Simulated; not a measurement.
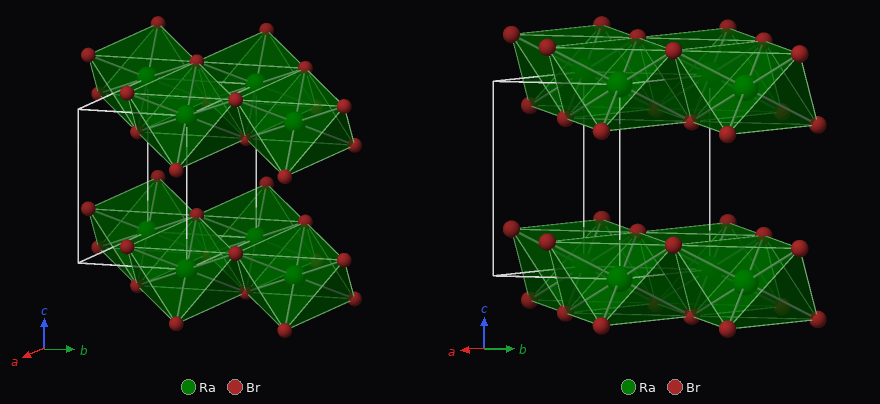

Polyhedra are drawn about Ra (bonds: Br–Ra below 3.8 Å); other atoms are plain spheres. Two views of the same piece.

RaBr2 (space group P-3m1, No. 164): the end point of a relaxation at fixed volume with DFT PBE, spin-orbit coupling, plane waves, PAW; the starting structure was generated, so it need not be a known form of this composition.

What figure surrounds each Ra atom, and what does it share with the other drawn polyhedra?

Ra: RaBr6 octahedron, sharing edges with six neighbours.

How do these polyhedra hang together as a whole?

They form layers of edge-sharing octahedra parallel to (001).

How far apart are the centres of linked polyhedra?

Centre to centre across a shared edge: 5.11 Å.

Timing: the PBE fixed-volume relaxation with spin-orbit coupling behind this (3 atoms in its input) took 2.1 min on 4 threads (processor not recorded). The program was a development build.
